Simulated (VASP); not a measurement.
Run report: W$_{2}$C$_{3}$, geometry relaxation (part 1 of 5)

The run: geometry relaxation of W$_{2}$C$_{3}$ (10 atoms in the cell). Method and program: Kohn-Sham DFT of a periodic cell, PBE, VASP PAW PBE potentials, recommended, no spin polarisation (VASP 6.6.1).

The structure was built on a prototype by a generator; it need not be a known phase.

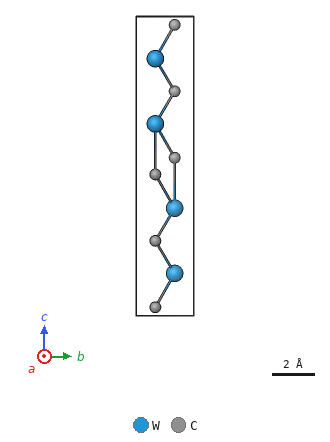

Figure 1. The starting structure (ball-and-stick view of the cell of the calculation, along the a axis). An atom can appear more than once, as a periodic image.

INCAR
```
SYSTEM = W2C3
PREC = Normal
ENCUT = 520
EDIFF = 1E-4
ISMEAR = 0
SIGMA = 0.15
LREAL = Auto
LASPH = .TRUE.
NELM = 60
ALGO = Fast
ISIF = 3
LWAVE = .FALSE.
LCHARG = .FALSE.
GGA = PE
IBRION = 2
NSW = 24
EDIFFG = -0.08
```

KPOINTS
```
Automatic mesh
0
G
  6 6 2
  0 0 0
```

POSCAR
```
W2C3
1.0
    3.1821973400      0.0000000000      0.0000000000
   -1.5910986700      2.7558637300      0.0000000000
    0.0000000000      0.0000000000     14.2650225400
W C
4 6
Direct
    0.6666666700      0.3333333300      0.6410000000
    0.6666666700      0.3333333300      0.8590000000
    0.3333333300      0.6666666700      0.3590000000
    0.3333333300      0.6666666700      0.1410000000
    0.6666666700      0.3333333300      0.4720000000
    0.3333333300      0.6666666700      0.5280000000
    0.3333333300      0.6666666700      0.7500000000
    0.3333333300      0.6666666700      0.9720000000
    0.6666666700      0.3333333300      0.0280000000
    0.6666666700      0.3333333300      0.2500000000
```

Run on 1 thread of Intel Xeon (Sapphire Rapids), 256 GiB of memory available, shared host.

Launch command:
```bash
cat potpaw_PBE.64/W_sv/POTCAR potpaw_PBE.64/C/POTCAR > POTCAR
mpirun -np 1 vasp_std > vasp.out
```

OSZICAR
```
N       E                     dE             d eps       ncg     rms          rms(c)
DAV:   1     0.901693991566E+03    0.90169E+03   -0.44954E+04  1384   0.179E+03
DAV:   2    -0.277730697211E+02   -0.92947E+03   -0.90199E+03  1384   0.539E+02
DAV:   3    -0.102190111490E+03   -0.74417E+02   -0.71522E+02  1648   0.132E+02
DAV:   4    -0.105729366422E+03   -0.35393E+01   -0.32884E+01  1728   0.240E+01
DAV:   5    -0.105850467391E+03   -0.12110E+00   -0.11834E+00  1776   0.403E+00    0.380E+01
RMM:   6    -0.968447827747E+02    0.90057E+01   -0.10905E+02  1785   0.303E+01    0.104E+01
RMM:   7    -0.943934512363E+02    0.24513E+01   -0.10573E+01  1486   0.108E+01    0.620E+00
RMM:   8    -0.944778382764E+02   -0.84387E-01   -0.30216E+00  1671   0.533E+00    0.182E+00
RMM:   9    -0.944744294645E+02    0.34088E-02   -0.61771E-01  1632   0.252E+00    0.518E-01
RMM:  10    -0.944887844534E+02   -0.14355E-01   -0.15738E-01  1774   0.126E+00    0.375E-01
RMM:  11    -0.944920403275E+02   -0.32559E-02   -0.94265E-02  1698   0.816E-01    0.330E-01
RMM:  12    -0.944878674003E+02    0.41729E-02   -0.17173E-02  1528   0.499E-01    0.444E-02
RMM:  13    -0.944885458493E+02   -0.67845E-03   -0.73552E-03  1547   0.229E-01    0.482E-02
RMM:  14    -0.944886094772E+02   -0.63628E-04   -0.12741E-03  1281   0.103E-01    0.142E-02
RMM:  15    -0.944886466028E+02   -0.37126E-04   -0.49940E-04   929   0.505E-02
   1 F= -.94488647E+02 E0= -.94449627E+02  d E =-.944886E+02
       N       E                     dE             d eps       ncg     rms          rms(c)
DAV:   1    -0.294492975307E+03   -0.20000E+03   -0.53048E+03  1440   0.500E+02    0.331E+02
RMM:   2    -0.115341211176E+03    0.17915E+03   -0.50376E+02  1595   0.145E+02    0.895E+01
RMM:   3    -0.743991973739E+02    0.40942E+02   -0.11350E+02  1438   0.700E+01    0.404E+01
RMM:   4    -0.721849927869E+02    0.22142E+01   -0.18679E+01  1472   0.298E+01    0.210E+01
RMM:   5    -0.707618980218E+02    0.14231E+01   -0.79412E+00  1532   0.198E+01    0.270E+00
RMM:   6    -0.707682301904E+02   -0.63322E-02   -0.18379E+00  1508   0.932E+00    0.471E+00
RMM:   7    -0.708143346613E+02   -0.46104E-01   -0.40765E-01  1666   0.357E+00    0.954E-01
RMM:   8    -0.708049255709E+02    0.94091E-02   -0.64181E-02  1499   0.161E+00    0.631E-01
RMM:   9    -0.708051991663E+02   -0.27360E-03   -0.19742E-02  1486   0.854E-01    0.391E-01
RMM:  10    -0.708054270831E+02   -0.22792E-03   -0.36229E-03  1503   0.390E-01    0.898E-02
RMM:  11    -0.708107958813E+02   -0.53688E-02   -0.10072E-03  1276   0.188E-01    0.854E-02
RMM:  12    -0.708734558845E+02   -0.62660E-01   -0.37720E-01   825   0.141E-01    0.133E-01
RMM:  13    -0.708729172391E+02    0.53865E-03   -0.47566E-03   673   0.462E-02    0.134E-01
RMM:  14    -0.708729401856E+02   -0.22946E-04   -0.32273E-04   506   0.177E-02
   2 F= -.70872940E+02 E0= -.70866944E+02  d E =0.236157E+02
       N       E                     dE             d eps       ncg     rms          rms(c)
DAV:   1    -0.227584627192E+03   -0.15671E+03   -0.36566E+03  1704   0.591E+02    0.100E+02
RMM:   2    -0.111296859006E+03    0.11629E+03   -0.71233E+02  1670   0.123E+02    0.744E+01
RMM:   3    -0.106102457645E+03    0.51944E+01   -0.93936E+01  1692   0.429E+01    0.429E+01
RMM:   4    -0.106497249267E+03   -0.39479E+00   -0.85392E+01  1777   0.305E+01    0.173E+01
RMM:   5    -0.104072982204E+03    0.24243E+01   -0.55365E+00  1454   0.132E+01    0.108E+01
RMM:   6    -0.100666699147E+03    0.34063E+01   -0.21057E+01  1811   0.139E+01    0.174E+00
RMM:   7    -0.100800877288E+03   -0.13418E+00   -0.14774E+00  1616   0.542E+00    0.134E+00
RMM:   8    -0.100762897774E+03    0.37980E-01   -0.24294E-01  1623   0.243E+00    0.840E-01
RMM:   9    -0.100765956185E+03   -0.30584E-02   -0.44999E-02  1584   0.104E+00    0.347E-01
RMM:  10    -0.100767558035E+03   -0.16019E-02   -0.24986E-02  1646   0.650E-01    0.177E-01
RMM:  11    -0.100766618047E+03    0.93999E-03   -0.65480E-03  1583   0.345E-01    0.358E-02
RMM:  12    -0.100766726943E+03   -0.10890E-03   -0.14473E-03  1364   0.153E-01    0.309E-02
RMM:  13    -0.100766774583E+03   -0.47641E-04   -0.42880E-04  1042   0.747E-02
   3 F= -.10076677E+03 E0= -.10075688E+03  d E =-.627813E+01
       N       E                     dE             d eps       ncg     rms          rms(c)
DAV:   1    -0.101218711606E+03   -0.45198E+00   -0.81245E+00  1584   0.226E+01    0.773E+00
RMM:   2    -0.100954093778E+03    0.26462E+00   -0.93715E-01  1498   0.495E+00    0.209E+00
RMM:   3    -0.100922310313E+03    0.31783E-01   -0.23962E-01  1555   0.233E+00    0.812E-01
RMM:   4    -0.100918967640E+03    0.33427E-02   -0.35036E-02  1588   0.876E-01    0.484E-01
RMM:   5    -0.100918953965E+03    0.13675E-04   -0.21029E-02  1628   0.620E-01    0.154E-01
RMM:   6    -0.100918063156E+03    0.89081E-03   -0.65553E-03  1512   0.394E-01    0.208E-01
RMM:   7    -0.100918265873E+03   -0.20272E-03   -0.20858E-03  1626   0.193E-01    0.840E-02
RMM:   8    -0.100918153059E+03    0.11281E-03   -0.13001E-03  1296   0.124E-01    0.260E-02
RMM:   9    -0.100918134892E+03    0.18167E-04   -0.12235E-04   827   0.571E-02
   4 F= -.10091813E+03 E0= -.10090906E+03  d E =-.642949E+01
       N       E                     dE             d eps       ncg     rms          rms(c)
DAV:   1    -0.101129894401E+03   -0.21174E+00   -0.48614E+00  1488   0.177E+01    0.612E+00
RMM:   2    -0.100972123208E+03    0.15777E+00   -0.54748E-01  1489   0.381E+00    0.168E+00
RMM:   3    -0.100954053667E+03    0.18070E-01   -0.14682E-01  1546   0.182E+00    0.657E-01
RMM:   4    -0.100951830040E+03    0.22236E-02   -0.19114E-02  1561   0.671E-01    0.328E-01
RMM:   5    -0.100951793059E+03    0.36981E-04   -0.10937E-02  1610   0.473E-01    0.115E-01
RMM:   6    -0.100951392895E+03    0.40016E-03   -0.30174E-03  1509   0.276E-01    0.144E-01
RMM:   7    -0.100951514309E+03   -0.12141E-03   -0.10473E-03  1408   0.139E-01    0.567E-02
RMM:   8    -0.100951457447E+03    0.56862E-04   -0.53379E-04  1169   0.800E-02
   5 F= -.10095146E+03 E0= -.10094268E+03  d E =-.646281E+01
       N       E                     dE             d eps       ncg     rms          rms(c)
DAV:   1    -0.101509511760E+03   -0.55800E+00   -0.15089E+02  1384   0.892E+01    0.123E+01
RMM:   2    -0.101295255302E+03    0.21426E+00   -0.82822E+00  1568   0.187E+01    0.456E+00
RMM:   3    -0.101082441048E+03    0.21281E+00   -0.17305E+00  1394   0.735E+00    0.205E+00
RMM:   4    -0.101115984483E+03   -0.33543E-01   -0.37967E-01  1735   0.301E+00    0.928E-01
RMM:   5    -0.101110644027E+03    0.53405E-02   -0.80309E-02  1505   0.153E+00    0.207E-01
RMM:   6    -0.101111345717E+03   -0.70169E-03   -0.22393E-02  1684   0.780E-01    0.108E-01
RMM:   7    -0.101111793434E+03   -0.44772E-03   -0.58101E-03  1646   0.336E-01    0.841E-02
RMM:   8    -0.101111649993E+03    0.14344E-03   -0.21362E-03  1417   0.187E-01    0.446E-02
RMM:   9    -0.101111658518E+03   -0.85255E-05   -0.33027E-04   945   0.915E-02
   6 F= -.10111166E+03 E0= -.10109503E+03  d E =-.160201E+00
       N       E                     dE             d eps       ncg     rms          rms(c)
DAV:   1    -0.101411381379E+03   -0.29973E+00   -0.27095E+01  1368   0.391E+01    0.496E+00
RMM:   2    -0.101367779027E+03    0.43602E-01   -0.14369E+00  1564   0.787E+00    0.213E+00
RMM:   3    -0.101326412346E+03    0.41367E-01   -0.34452E-01  1389   0.330E+00    0.844E-01
RMM:   4    -0.101334500090E+03   -0.80877E-02   -0.74960E-02  1723   0.132E+00    0.367E-01
RMM:   5    -0.101334043120E+03    0.45697E-03   -0.16599E-02  1542   0.672E-01    0.162E-01
RMM:   6    -0.101334117843E+03   -0.74723E-04   -0.45876E-03  1658   0.352E-01    0.699E-02
RMM:   7    -0.101334190358E+03   -0.72515E-04   -0.13725E-03  1422   0.157E-01    0.319E-02
RMM:   8    -0.101334175117E+03    0.15241E-04   -0.27406E-04   958   0.770E-02
   7 F= -.10133418E+03 E0= -.10131727E+03  d E =-.382718E+00
       N       E                     dE             d eps       ncg     rms          rms(c)
DAV:   1    -0.102189062023E+03   -0.85487E+00   -0.34885E+01  1352   0.437E+01    0.112E+01
RMM:   2    -0.101557135886E+03    0.63193E+00   -0.19512E+00  1452   0.802E+00    0.346E+00
RMM:   3    -0.101453940128E+03    0.10320E+00   -0.67420E-01  1487   0.414E+00    0.158E+00
RMM:   4    -0.101448801616E+03    0.51385E-02   -0.86162E-02  1554   0.148E+00    0.522E-01
RMM:   5    -0.101447857440E+03    0.94418E-03   -0.39845E-02  1511   0.106E+00    0.280E-01
RMM:   6    -0.101452455234E+03   -0.45978E-02   -0.52320E-02  1677   0.851E-01    0.606E-01
RMM:   7    -0.101447421413E+03    0.50338E-02   -0.18730E-02  1550   0.572E-01    0.512E-02
RMM:   8    -0.101447880485E+03   -0.45907E-03   -0.55372E-03  1613   0.283E-01    0.435E-02
RMM:   9    -0.101447874429E+03    0.60564E-05   -0.45661E-04  1112   0.104E-01
   8 F= -.10144787E+03 E0= -.10142897E+03  d E =-.113699E+00
       N       E                     dE             d eps       ncg     rms          rms(c)
DAV:   1    -0.101457908791E+03   -0.10028E-01   -0.40212E-01  1560   0.462E+00    0.121E+00
RMM:   2    -0.101450856764E+03    0.70520E-02   -0.19945E-02  1446   0.827E-01    0.384E-01
RMM:   3    -0.101449479820E+03    0.13769E-02   -0.71118E-03  1441   0.444E-01    0.180E-01
RMM:   4    -0.101449489255E+03   -0.94348E-05   -0.96969E-04  1452   0.153E-01
   9 F= -.10144949E+03 E0= -.10143041E+03  d E =-.115314E+00
       N       E                     dE             d eps       ncg     rms          rms(c)
DAV:   1    -0.101736804482E+03   -0.28732E+00   -0.16128E+01  1368   0.245E+01    0.304E+00
RMM:   2    -0.101563609465E+03    0.17320E+00   -0.61975E-01  1545   0.430E+00    0.131E+00
RMM:   3    -0.101527283885E+03    0.36326E-01   -0.16521E-01  1511   0.193E+00    0.516E-01
RMM:   4    -0.101522307220E+03    0.49767E-02   -0.42738E-02  1531   0.971E-01    0.222E-01
RMM:   5    -0.101522965174E+03   -0.65795E-03   -0.12484E-02  1673   0.469E-01    0.103E-01
RMM:   6    -0.101522800825E+03    0.16435E-03   -0.21096E-03  1534   0.223E-01    0.319E-02
RMM:   7    -0.101522842541E+03   -0.41716E-04   -0.47892E-04  1057   0.112E-01
  10 F= -.10152284E+03 E0= -.10150995E+03  d E =-.733533E-01
       N       E                     dE             d eps       ncg     rms          rms(c)
DAV:   1    -0.101523074935E+03   -0.27411E-03   -0.11740E-02  1544   0.663E-01    0.882E-02
RMM:   2    -0.101522937617E+03    0.13732E-03   -0.57974E-04  1278   0.125E-01    0.368E-02
RMM:   3    -0.101522914059E+03    0.23558E-04   -0.15280E-04   801   0.573E-02
  11 F= -.10152291E+03 E0= -.10151022E+03  d E =-.734248E-01
```

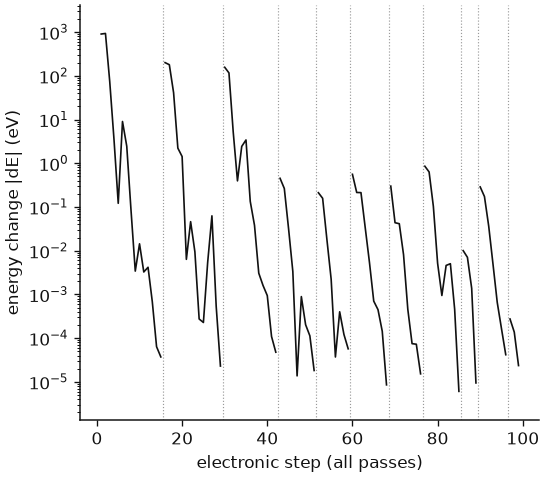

Figure 2. Convergence of the self-consistent field: energy change |dE| against the electronic step. Each stretch between dotted lines is the SCF of one geometry step of a relaxation. The 11 ionic steps take 3 to 15 electronic steps each. The density is held fixed in the first few steps, and dE rises again when its update begins.

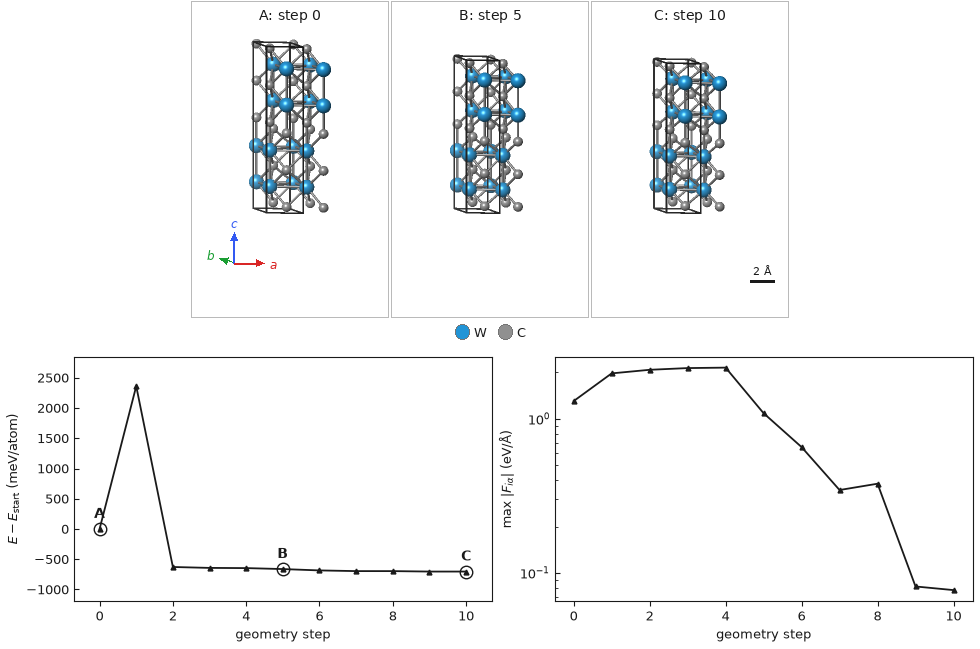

Figure 3. Frames of the relaxation (ball-and-stick view of the cell of the calculation, repeated 2 × 2 × 1, seen slightly off an axis) above the curves, on which the letters mark them (steps are counted from 0).

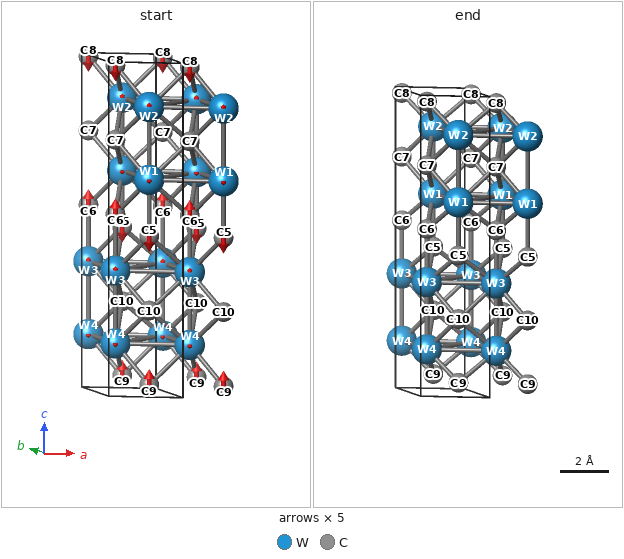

Figure 4. Before (left) and after (right) the relaxation, at one scale (ball-and-stick view of the cell of the calculation, repeated 2 × 2 × 1, seen slightly off an axis). The red arrows give the displacements (without the part carried along by the change of the cell), magnified 5 times. The largest moves relative to the cell, 0.13 Å, are those of C5, C6, C8 and C9. Largest moves by element: C 0.13 Å, W 0.04 Å. Cell: a = b 3.182 → 2.964 Å (−6.9 %), c 14.265 → 12.836 Å (−10.0 %). Volume −22.0 %. Among the contacts that change: W1–C6 2.444 → 2.137 Å, W1–W2 3.110 → 2.869 Å, W1–W1 3.182 → 2.964 Å, W1–C7 2.407 → 2.233 Å. Among the angles that change: W4–C9–W4 81.2° → 87.8°, W2–C9–W4 131.3° → 126.8°. The space group stays P6_3/mmc (No. 194). After 10 geometry steps the energy has fallen by 703 meV per atom. The largest force component goes from 1.3 to 0.077 eV/Å. (Atoms are counted from 1 in the order of the input.)

Parts of OUTCAR
```
SYSTEM = W2C3
   PREC = Normal
   ENCUT = 520
   EDIFF = 1E-4
   ISMEAR = 0
   LREAL = Auto
   LASPH = .TRUE.
   NELM = 60
   ISIF = 3
   GGA = PE
   IBRION = 2
   NSW = 24
   EDIFFG = -0.08

 ion  position               nearest neighbor table
   1  0.667  0.333  0.641-   7 2.41   7 2.41   7 2.41   5 2.41   6 2.44   6 2.44   6 2.44   2 3.11

   2  0.667  0.333  0.859-   7 2.41   7 2.41   7 2.41   9 2.41   8 2.44   8 2.44   8 2.44   1 3.11

   3  0.333  0.667  0.359-  10 2.41  10 2.41  10 2.41   6 2.41   5 2.44   5 2.44   5 2.44   4 3.11

   4  0.333  0.667  0.141-  10 2.41  10 2.41  10 2.41   8 2.41   9 2.44   9 2.44   9 2.44   3 3.11

   5  0.667  0.333  0.472-   6 2.00   6 2.00   6 2.00   1 2.41   3 2.44   3 2.44   3 2.44
   6  0.333  0.667  0.528-   5 2.00   5 2.00   5 2.00   3 2.41   1 2.44   1 2.44   1 2.44
   7  0.333  0.667  0.750-   1 2.41   2 2.41   1 2.41   2 2.41   1 2.41   2 2.41
   8  0.333  0.667  0.972-   9 2.00   9 2.00   9 2.00   4 2.41   2 2.44   2 2.44   2 2.44
   9  0.667  0.333  0.028-   8 2.00   8 2.00   8 2.00   2 2.41   4 2.44   4 2.44   4 2.44
  10  0.667  0.333  0.250-   3 2.41   4 2.41   3 2.41   4 2.41   3 2.41   4 2.41

  LATTYP: Found a hexagonal cell.
 ALAT       =     3.1821973400
 C/A-ratio  =     4.4827586148

  Lattice vectors:

 A1 = (   3.1821973400,   0.0000000000,   0.0000000000)
 A2 = (  -1.5910986700,   2.7558637300,   0.0000000000)
 A3 = (   0.0000000000,   0.0000000000,  14.2650225400)

Analysis of symmetry for initial positions (statically):
=====================================================================
 Subroutine PRICEL returns:
 Original cell was already a primitive cell.

 Routine SETGRP: Setting up the symmetry group for a
 hexagonal supercell.

 Subroutine GETGRP returns: Found 24 space group operations
 (whereof 12 operations were pure point group operations)
 out of a pool of 24 trial point group operations.

The static configuration has the point symmetry D_3d.
 The point group associated with its full space group is D_6h.

Analysis of symmetry for dynamics (positions and initial velocities):
=====================================================================
 Subroutine PRICEL returns:
 Original cell was already a primitive cell.

 Routine SETGRP: Setting up the symmetry group for a
 hexagonal supercell.

 Subroutine GETGRP returns: Found 24 space group operations
 (whereof 12 operations were pure point group operations)
 out of a pool of 24 trial point group operations.

The dynamic configuration has the point symmetry D_3d.
 The point group associated with its full space group is D_6h.

 Subroutine INISYM returns: Found 24 space group operations
 (whereof 12 operations are pure point group operations),
 and found     1 'primitive' translations

----------------------------------------------------------------------------------------

                                     Primitive cell

  volume of cell :     125.1000
```

Run time: the PBE cell relaxation behind this (10 atoms in its input) took 5.9 min of wall time on one MPI rank of Intel Xeon Platinum 8488C (Sapphire Rapids). The machine was shared with other jobs, which can slow a run.
